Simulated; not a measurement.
# I(V) of Co(0001) / 5.5 Å vacuum / Co(0001)

Aim: the current through Co(0001) / 5.5 Å vacuum / Co(0001) against voltage, with the density solved under bias.

Calculated with an electronic-structure code; plane-wave DFT, PBE, PAW files, collinear spin; density and current solved under bias between two reservoirs (Landauer), atoms on ideal sites; PAW set soft_1.

### Step 1. The starting structure

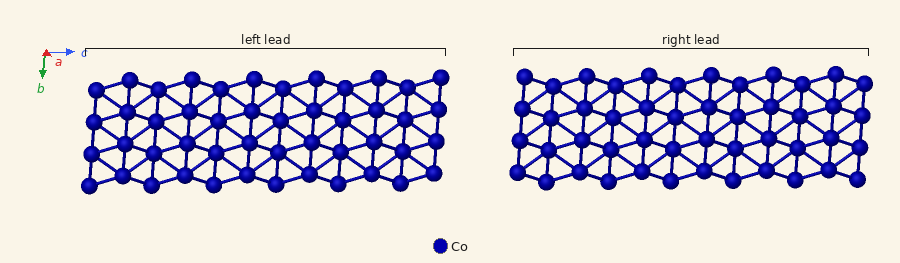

The cell as given, from the side, with the c axis across the page (cobalt blue). 1×4×1 cells are drawn.

The cell holds 24 atoms: 24 Co. Its edges and angles: a = 2.505 Å, b = 2.505 Å, c = 64.482 Å, α = 90.0°, β = 90.0°, γ = 120.0°. It derives from Co. Regions: left lead, 12 atoms (12 Co); right lead, 12 atoms (12 Co). Vacuum lies along c.

### Step 2. Parallel moments

The density is solved on a 9×9 mesh with one point along the slab's normal, since vacuum closes the cell; the transmission takes a finer 24×24 mesh, because tunnelling weighs small parts of the zone. The current is taken at 300 K, and the energy step of 0.036 eV resolves that Fermi function; the density is filled with the wider smearing of 0.1 eV, which the coarser mesh needs. The outer part of each lead acts as a reservoir.

Contents of input.yaml:

```yaml
crystal:
  lattice:
    - [2.5054, 0.0, 0.0]
    - [-1.2527, 2.1697400466, 0.0]
    - [0.0, 0.0, 64.4823]
  atoms:
    - { symbol: Co, position: [0.3333333333, 0.6666666667, 0.1085569218], spin: 2.0 }
    - { symbol: Co, position: [0.6666666667, 0.3333333333, 0.1402656233], spin: 2.0 }
    - { symbol: Co, position: [0.3333333333, 0.6666666667, 0.1719743247], spin: 2.0 }
    - { symbol: Co, position: [0.6666666667, 0.3333333333, 0.2036830262], spin: 2.0 }
    - { symbol: Co, position: [0.3333333333, 0.6666666667, 0.2353917277], spin: 2.0 }
    - { symbol: Co, position: [0.6666666667, 0.3333333333, 0.2671004291], spin: 2.0 }
    - { symbol: Co, position: [0.3333333333, 0.6666666667, 0.2988091306], spin: 2.0 }
    - { symbol: Co, position: [0.6666666667, 0.3333333333, 0.330517832], spin: 2.0 }
    - { symbol: Co, position: [0.3333333333, 0.6666666667, 0.3622265335], spin: 2.0 }
    - { symbol: Co, position: [0.6666666667, 0.3333333333, 0.3939352349], spin: 2.0 }
    - { symbol: Co, position: [0.3333333333, 0.6666666667, 0.4256439364], spin: 2.0 }
    - { symbol: Co, position: [0.6666666667, 0.3333333333, 0.4573526379], spin: 2.0 }
    - { symbol: Co, position: [0.6666666667, 0.3333333333, 0.5426473621], spin: 2.0 }
    - { symbol: Co, position: [0.3333333333, 0.6666666667, 0.5743560636], spin: 2.0 }
    - { symbol: Co, position: [0.6666666667, 0.3333333333, 0.6060647651], spin: 2.0 }
    - { symbol: Co, position: [0.3333333333, 0.6666666667, 0.6377734665], spin: 2.0 }
    - { symbol: Co, position: [0.6666666667, 0.3333333333, 0.669482168], spin: 2.0 }
    - { symbol: Co, position: [0.3333333333, 0.6666666667, 0.7011908694], spin: 2.0 }
    - { symbol: Co, position: [0.6666666667, 0.3333333333, 0.7328995709], spin: 2.0 }
    - { symbol: Co, position: [0.3333333333, 0.6666666667, 0.7646082723], spin: 2.0 }
    - { symbol: Co, position: [0.6666666667, 0.3333333333, 0.7963169738], spin: 2.0 }
    - { symbol: Co, position: [0.3333333333, 0.6666666667, 0.8280256753], spin: 2.0 }
    - { symbol: Co, position: [0.6666666667, 0.3333333333, 0.8597343767], spin: 2.0 }
    - { symbol: Co, position: [0.3333333333, 0.6666666667, 0.8914430782], spin: 2.0 }
magnetization:
  spin_polarized: true
kpoints:
  mp_grid: { grid: [9, 9, 1] }
hamiltonian:
  xc: pbe
  pseudopotentials: { kind: paw, paw: { folder: soft_1 } }
scf:
  occupations: { method: fermi_dirac, width: 0.1 }
  max_iter: 80
output:
  current_voltage:
    leads: [[5, 7], [17, 19]]
    bias: [0.2, 0.5, 1.0]
    kmesh: [24, 24]
    de: 0.036
    electrode_ends: [11, 12]
  write_potential: true
  write_density: true
  volumetric_format: npy
```

Launch:

```console
dft run input.yaml --threads 4 --pin off --max-ram 15360MiB --backend cpu --events-out ev --progress --plain --runs-dir out
```

Numbers of over 12 decimals in the logs are rounded to 6 here.

What it wrote:

```text
Engine: dft, aarch64-unknown-linux-gnu
Pseudopotentials: kind: paw
Pseudopotential: Co, paw, valence charge 17, recommended cutoff 420 eV (normal), soft_1/Co.paw
Functional definition: PBE
  parameter kappa = 0.804
  parameter beta = 0.066725
  exchange = pbe_x(kappa = kappa, mu = beta*pi^2/3)
  correlation = pbe_c(beta = beta)
Crystal: 24 atoms, lattice volume = 350.530 Å³
Basis set: ecut = 420 eV, 6809 PW (Γ)
Bands: 274, of which v1, the nominal top of the filled ones, is band 204 counted from 1 (203 counted from 0)
Symmetry: 12 space group operations
Space group: P-6m2 (ITA 187), of the structure as read, at distance tolerance 7.1e-5 Å
Magnetic group: BNS 187.209 (UNI 1439), of the structure as read, at distance tolerance 7.1e-5 Å
k-points: 12 of 81 (time reversal used)
Non-local potential: Co, projectors of the file, l = 0: 3, l = 1: 2, l = 2: 3, l = 3: 1
PAW form: soft (Blöchl's): semilocal exchange-correlation on the pseudo side does not see the compensation charge
PAW one-centre angular grid: Co, 590 points (default); XC on 64 Gauss nodes
Initial density: superposition of atomic densities (neutral atoms: chi_scale 0, normalization atom)
Starting moments: Σ|m| = 48 μB on 24 of 24 sites
Initial wavefunctions: pseudopotential atomic-orbital guess
Functional: x = pbe(κ = 0.804, μ = 0.219515), c = pbe(β = 0.066725)
SCF iter   1: F=—  HF=-123016.559259 eV  |F-HF|=—  |Δ(HF+E_count)|=         —  Δρ=5.27e-2 (↑3.08e-2 ↓5.27e-2)  dr2=4.69e1  dr2_m=1.32e0  M=42.842 μB ∫|m|=44.472 μB  β_m=0.30  ethr=3.10e-3  ⟨swp⟩=6.7  Hψ=25745  notcnv=0  defer=403
Mixer restart at iter 1: flushing history
preconditioner: auto → LDOS  [metal: Δε(μ)=0.000 eV  Ē_g=8.265 eV  σ=0.100 eV  W_gap=0.00  n_scr=56 (ndim 8)  ℏωp=29.1 eV  f_vac=0.214  D(μ)=26.24/eV (n_scr^D=356)]
spin=Collinear: LDOS preconditioning applied to the charge; magnetization (m = ρ↑ − ρ↓) channel mixes plain (no charge-response kernel on spin).
SCF iter   2: F=—  HF=-123009.875950 eV  |F-HF|=—  |Δ(HF+E_count)|=    6.68e0  Δρ=2.75e-2 (↑2.75e-2 ↓1.34e-2)  dr2=4.31e0  dr2_m=7.12e-1  M=42.727 μB ∫|m|=44.899 μB  β_m=0.30  ethr=3.10e-3  ⟨swp⟩=2.8  Hψ=11007  notcnv=0  defer=768
SCF iter   3: F=—  HF=-123015.892586 eV  |F-HF|=—  |Δ(HF+E_count)|=    6.02e0  Δρ=1.55e-2 (↑1.55e-2 ↓9.50e-3)  dr2=1.40e0  dr2_m=2.31e-1  M=41.790 μB ∫|m|=44.334 μB  β_m=0.50  ethr=1.06e-3  ⟨swp⟩=2.7  Hψ=9200  notcnv=0  defer=770
SCF iter   4: F=—  HF=-123023.439488 eV  |F-HF|=—  |Δ(HF+E_count)|=    7.55e0  Δρ=1.19e-2 (↑5.71e-3 ↓1.19e-2)  dr2=4.71e-1  dr2_m=1.10e-1  M=39.726 μB ∫|m|=43.257 μB  β_m=0.75  ethr=3.42e-4  ⟨swp⟩=2.7  Hψ=10475  notcnv=0  defer=770
SCF iter   5: F=—  HF=-123025.037254 eV  |F-HF|=—  |Δ(HF+E_count)|=    1.60e0  Δρ=5.86e-3 (↑5.17e-3 ↓5.86e-3)  dr2=4.98e-1  dr2_m=1.75e-2  M=38.660 μB ∫|m|=42.729 μB  β_m=0.77  ethr=1.16e-4  ⟨swp⟩=2.2  Hψ=11640  notcnv=0  defer=776
SCF iter   6: F=—  HF=-123025.016423 eV  |F-HF|=—  |Δ(HF+E_count)|=   2.08e-2  Δρ=7.16e-3 (↑6.33e-3 ↓7.16e-3)  dr2=3.67e-1  dr2_m=5.90e-3  M=38.242 μB ∫|m|=42.577 μB  β_m=0.62  ethr=1.16e-4  ⟨swp⟩=2.3  Hψ=12467  notcnv=0  defer=811
SCF iter   7: F=—  HF=-123025.027737 eV  |F-HF|=—  |Δ(HF+E_count)|=   1.13e-2  Δρ=1.74e-3 (↑1.74e-3 ↓1.73e-3)  dr2=2.64e-2  dr2_m=3.50e-4  M=38.368 μB ∫|m|=42.617 μB  β_m=0.58  ethr=9.01e-5  ⟨swp⟩=2.0  Hψ=9953  notcnv=0  defer=816
SCF iter   8: F=—  HF=-123025.031893 eV  |F-HF|=—  |Δ(HF+E_count)|=   4.16e-3  Δρ=6.01e-4 (↑6.01e-4 ↓2.90e-4)  dr2=2.01e-3  dr2_m=1.06e-4  M=38.428 μB ∫|m|=42.645 μB  β_m=0.63  ethr=6.48e-6  ⟨swp⟩=2.3  Hψ=11071  notcnv=0  defer=810
SCF iter   9: F=—  HF=-123025.032179 eV  |F-HF|=—  |Δ(HF+E_count)|=   2.86e-4  Δρ=2.38e-4 (↑2.38e-4 ↓1.31e-4)  dr2=3.88e-4  dr2_m=3.56e-5  M=38.441 μB ∫|m|=42.652 μB  β_m=0.60  ethr=4.93e-7  ⟨swp⟩=2.1  Hψ=9968  notcnv=0  defer=810
SCF iter  10: F=—  HF=-123025.032115 eV  |F-HF|=—  |Δ(HF+E_count)|=   6.45e-5  Δρ=7.70e-5 (↑6.55e-5 ↓7.70e-5)  dr2=3.23e-5  dr2_m=8.47e-6  M=38.442 μB ∫|m|=42.652 μB  β_m=0.67  ethr=9.51e-8  ⟨swp⟩=2.2  Hψ=9680  notcnv=0  defer=810
SCF iter  11: F=—  HF=-123025.032116 eV  |F-HF|=—  |Δ(HF+E_count)|=   1.72e-6  Δρ=6.68e-5 (↑4.50e-5 ↓6.68e-5)  dr2=2.88e-5  dr2_m=1.28e-6  M=38.440 μB ∫|m|=42.651 μB  β_m=0.60  ethr=7.91e-9  ⟨swp⟩=3.0  Hψ=13089  notcnv=0  defer=810
SCF iter  12: F=—  HF=-123025.032126 eV  |F-HF|=—  |Δ(HF+E_count)|=   9.72e-6  Δρ=1.37e-5 (↑1.31e-5 ↓1.37e-5)  dr2=1.67e-6  dr2_m=2.25e-7  M=38.438 μB ∫|m|=42.651 μB  β_m=0.67  ethr=7.05e-9  ⟨swp⟩=2.0  Hψ=9065  notcnv=0  defer=810
SCF iter  13: F=—  HF=-123025.032127 eV  |F-HF|=—  |Δ(HF+E_count)|=   4.26e-7  Δρ=1.12e-5 (↑1.12e-5 ↓7.67e-6)  dr2=1.18e-6  dr2_m=7.18e-8  M=38.437 μB ∫|m|=42.650 μB  β_m=0.61  ethr=4.10e-10  ⟨swp⟩=2.8  Hψ=12913  notcnv=0  defer=810
SCF iter  14: F=—  HF=-123025.032127 eV  |F-HF|=—  |Δ(HF+E_count)|=   6.51e-8  Δρ=4.31e-6 (↑3.91e-6 ↓4.31e-6)  dr2=1.42e-7  dr2_m=2.77e-8  M=38.437 μB ∫|m|=42.650 μB  β_m=0.71  ethr=2.90e-10  ⟨swp⟩=2.2  Hψ=9951  notcnv=0  defer=810
SCF iter  15: F=—  HF=-123025.032127 eV  |F-HF|=—  |Δ(HF+E_count)|=   6.77e-8  Δρ=3.58e-6 (↑3.58e-6 ↓3.02e-6)  dr2=1.38e-7  dr2_m=6.83e-9  M=38.437 μB ∫|m|=42.650 μB  β_m=0.56  ethr=3.49e-11  ⟨swp⟩=3.3  Hψ=13852  notcnv=0  defer=810
SCF iter  16: F=-123025.032127 eV  HF=-123025.032127 eV  |F-HF|=3.93e-8  |Δ(HF+E_count)|=   2.17e-8  Δρ=1.69e-6 (↑1.10e-6 ↓1.69e-6)  dr2=4.33e-8  dr2_m=1.73e-9  M=38.437 μB ∫|m|=42.650 μB  ethr=2.45e-11  ⟨swp⟩=12.3  Hψ=34001  notcnv=0
SCF 1 converged in 16 iterations: F = -123025.032127 eV  dr2 = 4.33e-8
  greatest PAW one-centre occupation: 1.001 electrons in one spin orbital (limit 2), on the Co atom at site 12 (counted from 0), in its partial waves of l = 1
bias +0 V, iteration  1: dr2 9.03e-2 eV, mean Fermi level 12.7203 eV
bias +0 V, iteration  2: dr2 4.02e-2 eV, mean Fermi level 12.7216 eV
bias +0 V, iteration  3: dr2 6.22e-3 eV, mean Fermi level 12.7187 eV
bias +0 V, iteration  4: dr2 1.47e-3 eV, mean Fermi level 12.7243 eV
bias +0 V, iteration  5: dr2 4.20e-4 eV, mean Fermi level 12.7227 eV
bias +0 V, iteration  6: dr2 5.74e-5 eV, mean Fermi level 12.7207 eV
bias +0 V, iteration  7: dr2 2.14e-5 eV, mean Fermi level 12.7210 eV
bias +0 V, iteration  8: dr2 2.14e-5 eV, mean Fermi level 12.7216 eV
bias +0 V, iteration  9: dr2 3.80e-6 eV, mean Fermi level 12.7218 eV
bias +0 V, iteration 10: dr2 5.91e-7 eV, mean Fermi level 12.7218 eV
bias +0 V, iteration 11: dr2 1.08e-6 eV, mean Fermi level 12.7218 eV
bias +0 V, iteration 12: dr2 8.92e-7 eV, mean Fermi level 12.7218 eV
bias +0 V, iteration 13: dr2 4.88e-7 eV, mean Fermi level 12.7217 eV
bias +0 V, iteration 14: dr2 3.64e-8 eV, mean Fermi level 12.7217 eV
bias +0.2 V, iteration  1: dr2 1.80e2 eV, mean Fermi level 12.7207 eV
bias +0.2 V, iteration  2: dr2 6.51e1 eV, mean Fermi level 12.7232 eV
bias +0.2 V, iteration  3: dr2 1.40e-1 eV, mean Fermi level 12.7217 eV
bias +0.2 V, iteration  4: dr2 9.83e-2 eV, mean Fermi level 12.7212 eV
bias +0.2 V, iteration  5: dr2 2.34e-2 eV, mean Fermi level 12.7250 eV
bias +0.2 V, iteration  6: dr2 2.69e-2 eV, mean Fermi level 12.7220 eV
bias +0.2 V, iteration  7: dr2 2.59e-3 eV, mean Fermi level 12.7227 eV
bias +0.2 V, iteration  8: dr2 8.67e-4 eV, mean Fermi level 12.7201 eV
bias +0.2 V, iteration  9: dr2 4.62e-4 eV, mean Fermi level 12.7221 eV
bias +0.2 V, iteration 10: dr2 5.67e-5 eV, mean Fermi level 12.7217 eV
bias +0.2 V, iteration 11: dr2 3.72e-5 eV, mean Fermi level 12.7216 eV
bias +0.2 V, iteration 12: dr2 1.05e-5 eV, mean Fermi level 12.7216 eV
bias +0.2 V, iteration 13: dr2 2.09e-6 eV, mean Fermi level 12.7217 eV
bias +0.2 V, iteration 14: dr2 1.00e-6 eV, mean Fermi level 12.7216 eV
bias +0.2 V, iteration 15: dr2 5.65e-7 eV, mean Fermi level 12.7217 eV
bias +0.2 V, iteration 16: dr2 1.53e-7 eV, mean Fermi level 12.7217 eV
bias +0.2 V, iteration 17: dr2 3.83e-8 eV, mean Fermi level 12.7217 eV
bias +0.5 V, iteration  1: dr2 4.57e1 eV, mean Fermi level 12.7214 eV
bias +0.5 V, iteration  2: dr2 1.60e1 eV, mean Fermi level 12.7231 eV
bias +0.5 V, iteration  3: dr2 2.92e-2 eV, mean Fermi level 12.7220 eV
bias +0.5 V, iteration  4: dr2 1.10e-2 eV, mean Fermi level 12.7226 eV
bias +0.5 V, iteration  5: dr2 3.06e-3 eV, mean Fermi level 12.7225 eV
bias +0.5 V, iteration  6: dr2 1.37e-3 eV, mean Fermi level 12.7214 eV
bias +0.5 V, iteration  7: dr2 2.22e-3 eV, mean Fermi level 12.7222 eV
bias +0.5 V, iteration  8: dr2 1.10e-3 eV, mean Fermi level 12.7216 eV
bias +0.5 V, iteration  9: dr2 5.45e-5 eV, mean Fermi level 12.7221 eV
[...]
bias +1 V, iteration  2: dr2 1.04e-2 eV, mean Fermi level 12.7209 eV
bias +1 V, iteration  3: dr2 1.29e-3 eV, mean Fermi level 12.7215 eV
bias +1 V, iteration  4: dr2 3.89e-4 eV, mean Fermi level 12.7203 eV
bias +1 V, iteration  5: dr2 5.00e-4 eV, mean Fermi level 12.7210 eV
bias +1 V, iteration  6: dr2 3.98e-4 eV, mean Fermi level 12.7209 eV
bias +1 V, iteration  7: dr2 2.40e-5 eV, mean Fermi level 12.7209 eV
bias +1 V, iteration  8: dr2 9.09e-6 eV, mean Fermi level 12.7208 eV
bias +1 V, iteration  9: dr2 3.57e-6 eV, mean Fermi level 12.7208 eV
bias +1 V, iteration 10: dr2 1.65e-6 eV, mean Fermi level 12.7207 eV
bias +1 V, iteration 11: dr2 1.02e-6 eV, mean Fermi level 12.7207 eV
bias +1 V, iteration 12: dr2 3.28e-7 eV, mean Fermi level 12.7208 eV
bias +1 V, iteration 13: dr2 6.87e-8 eV, mean Fermi level 12.7207 eV
transmission: 420 of 4148 steps passed
transmission: 836 of 4148 steps passed
[...]
transmission: 4148 of 4148 steps passed
WARN: The output density's exchange-correlation potential varies sharply where the density is thin. Do not read a vacuum level from v_tot or v_xc, or from such a field of the output density. On a cell that repeats whose density bears no net charge and no dipole along the vacuum's axis use v_es (v_loc + v_h of the components); under efield.dipole_correction with no amplitude use v_es + v_field, which holds any externa [...]
SCF converged after 16 iterations
Magnetization: 38.4372 μB (223.2186 up, 184.7814 down)
Absolute magnetization: 42.6981 μB (∫|ρ↑−ρ↓|, with the PAW one-centre terms)
Spin contamination: 0.7637 ħ² per cell (⟨S²⟩ above its minimum at these occupations)
Per-site moments (μB) at R_I (Å): [(1.770768, 1.033141), (1.688562, 1.033141), (1.650748, 1.033141), (1.656352, 1.033141), (1.656229, 1.033141), (1.653183, 1.033141), (1.653360, 1.033141), (1.656337, 1.033141), (1.656179, 1.033141), (1.650163, 1.033141), (1.688194, 1.033141), (1.769664, 1.033141), (1.769664, 1.033141), (1.688194, 1.033141), (1.650163, 1.033141), (1.656179, 1.033141), (1.656337, 1.033141), (1.653360, 1.033141), (1.653183, 1.033141), (1.656229, 1.033141), (1.656352, 1.033141), (1.650748, 1.033141), (1.688562, 1.033141), (1.770768, 1.033141)]
Free energy (F): -123025.032127 eV
Harris-Foulkes:  -123025.032127 eV  (|F-HF|=3.93e-8)
Internal energy: -123024.219199 eV  (E = F + TS)
E sigma→0 (E₀):  -123024.625663 eV
Entropy (-TS):   -0.812927 eV (-33.872 meV/atom)
Fermi energy:    12.718186 eV
--- Per-component energies (eV) ---
  E_band       = -8277.712642
  E_kinetic    = 6984.919052
  E_local      = -884884.515125  (includes V_loc(G=0)·N_el)
  E_nonlocal   = 10429.295154
  E_hartree    = 437666.127196
  E_xc         = -2202.077011
  E_vxc        = -2833.344700  (∫ρ·V_xc dr)
  E_paw        = -37720.155207  (= ΣΔE_a)
  E_vpaw       = -13306.495102  (= ΣTr[D̂ρ^β])
  E_aug_tail   = -0.000367  (compensation charges beyond the density's cutoff)
  E_ewald      = 346702.187108
  E_smearing   = -0.812927  (= −TS)
  E_closure    = -0.000000  (closes the sum)
  Σ components = -123025.032127   (vs F -123025.032127, Δ=0.00e0)
--- Band table (eV; the first three rows and the last of 24) ---
  k-point 0 ↑: bands = [... 200 lower, 11.1827, 11.1827, 11.1827, 11.1827, 11.3336, 11.3336, 11.3336, 11.3336, ... 66 higher]
  k-point 1 ↑: bands = [... 200 lower, 10.9852, 10.9852, 11.0461, 11.0673, 11.1393, 11.1393, 11.1506, 11.1760, ... 66 higher]
  k-point 2 ↑: bands = [... 200 lower, 11.0868, 11.0868, 11.1264, 11.1265, 11.2002, 11.2002, 11.2278, 11.2371, ... 66 higher]
  k-point 11 ↓: bands = [... 200 lower, 13.6098, 13.6100, 13.6575, 13.6576, 13.6576, 13.6578, 13.6649, 13.6650, ... 66 higher]
--- Current–voltage curve ---
  leads      : [5, 7] from 7.00 to 29.49 and [17, 19] from 34.99 to 57.48 Å, reservoirs outside 21.31 and 43.17
  electrodes : end at 29.49 and 34.99 Å
  density    : 291 bands, filled at a thermal energy of 1.000e-1 eV; current at 300 K
  bias (V)   current (A)   every other point   every other energy   edges, levels   drop (V)   electrons moved   misfit (meV)   iterations
        +0      0.0000e0            0.0000e0             0.0000e0        0.0000e0     +0.000            0.00e0           46.4   14
      +0.2     3.4705e-7           3.1482e-7            3.4464e-7       8.1947e-9     +0.196           1.87e-3           47.6   17
      +0.5     6.9000e-7           6.5266e-7            6.8827e-7       1.5191e-8     +0.492           4.56e-3           51.1   16
        +1     1.3663e-6           1.4294e-6            1.3919e-6       8.3094e-8     +0.985           1.00e-2           51.4   13
  At 0 V the conductance is 2.6835e-6 S, 4.9365e13 S/m².
```

It took 40 min on 4 threads of Arm Neoverse V1, shared host; peak memory 3.6 GiB; 2.6 h of CPU time.

The column dr2 measures how far the density is from self-consistency, as an energy; F and HF (Harris–Foulkes) agree once it is small.

This step gave:

* free energy: -123025.0321 eV
* energy at zero smearing: -123024.6257 eV
* Fermi energy: 12.72 eV
* magnetization: 38.44 μB
* absolute magnetization: 42.70 μB
* conductance at 0 V: 4.94e13 S/m²
* conductance at 0 V per cell: 0.03463 G₀
* current at 0.2 V: 3.47e-7 A
* voltage drop at 0.2 V: 0.1959 V
* current at 0.5 V: 6.90e-7 A
* voltage drop at 0.5 V: 0.4919 V
* current at 1 V: 1.37e-6 A
* voltage drop at 1 V: 0.9849 V
* cell area: 5.436 Å²
* I/V at the lowest positive bias, per cell: 0.02240 G₀

Cell area 5.436 Å². Current through one cell against bias:

```csv
bias (V),I (μA),current ampere up (μA),current_ampere down (μA)
0.000,0,0,0
0.200,0.347,0.163,0.184
0.500,0.690,0.362,0.328
1.000,1.37,0.634,0.732
```

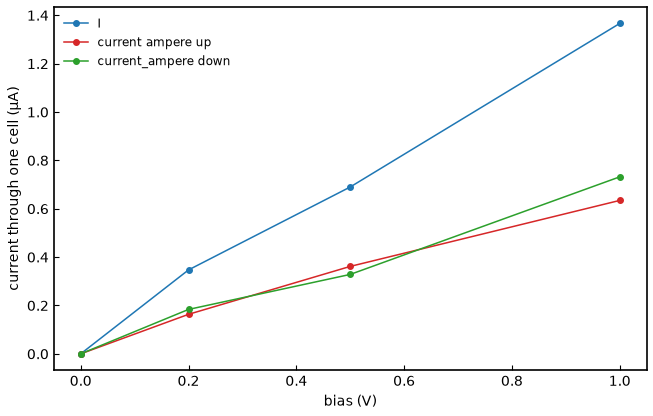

Current through one cell, plotted against bias.

Curves for up to five of the biases; the window between the two Fermi levels is ±V/2. The transmission per spin, zone mean, spin up by energy, zero at the mean Fermi level; read off at these points:

```csv
energy (eV),0 V,0.2 V,0.5 V,1 V
-0.68,-,-,-,0.0153
-0.60,-,-,-,0.00862
-0.40,-,-,0.0125,0.0122
-0.20,0.0167,0.0167,0.0170,0.0126
0.00,0.0240,0.0239,0.0167,0.0175
0.11,0.0290,0.0193,0.0199,0.0216
0.20,0.0221,0.0222,0.0232,0.0188
0.36,-,0.0293,0.0320,0.0177
0.40,-,-,0.0244,0.0187
0.60,-,-,-,0.0258
```

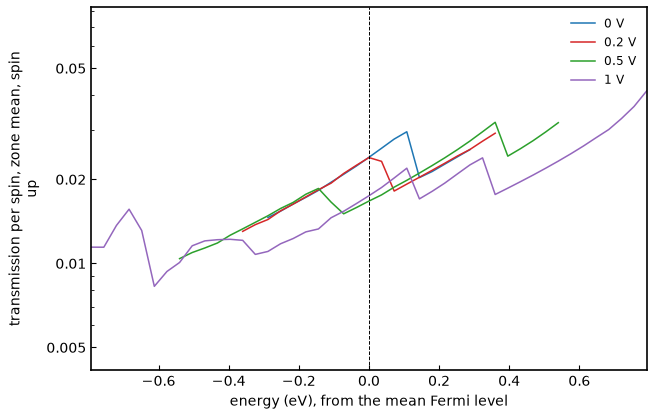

Transmission per spin, zone mean, spin up, plotted against energy.

Curves for up to five of the biases; the window between the two Fermi levels is ±V/2. The transmission per spin, zone mean, spin down by energy, zero at the mean Fermi level; read off at these points:

```csv
energy (eV),0 V,0.2 V,0.5 V,1 V
-0.792,-,-,-,0.00776
-0.648,-,-,-,0.0238
-0.504,-,-,0.0338,0.0171
-0.360,-,0.0231,0.0169,0.0193
-0.216,0.0500,0.0124,0.0128,0.0267
-0.144,0.0648,0.0350,0.0137,0.0145
-0.072,0.0691,0.0258,0.00853,0.0174
0.000,0.0391,0.0211,0.0156,0.0220
0.072,0.0273,0.0246,0.0162,0.0151
0.108,0.0318,0.0306,0.0180,0.0118
0.216,0.0235,0.0130,0.0215,0.0153
0.360,-,0.0123,0.0118,0.0168
0.504,-,-,0.00980,0.0194
0.648,-,-,-,0.0135
0.792,-,-,-,0.0164
```

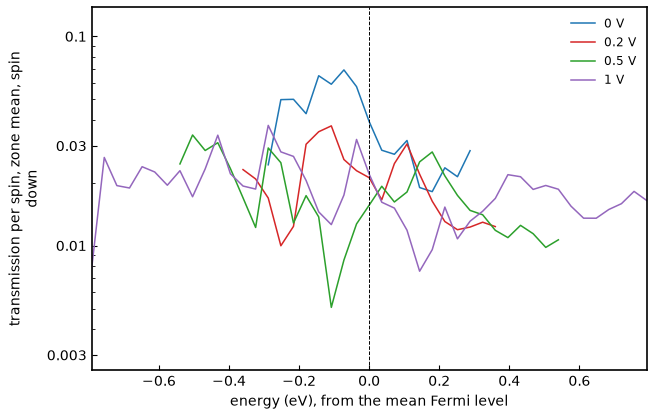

Transmission per spin, zone mean, spin down, plotted against energy.

(Part 1 of 2 ends here.)

[Logs are printed without paths, hosts, clocks, repeated set-up lines and the standing remarks that a program may print on its own settings, such as how far it seeks lower states.]

[Hosts, paths, dates, database ids (printed as entryN), source tags and the programs' standing remarks are cut or masked in the printed files.]
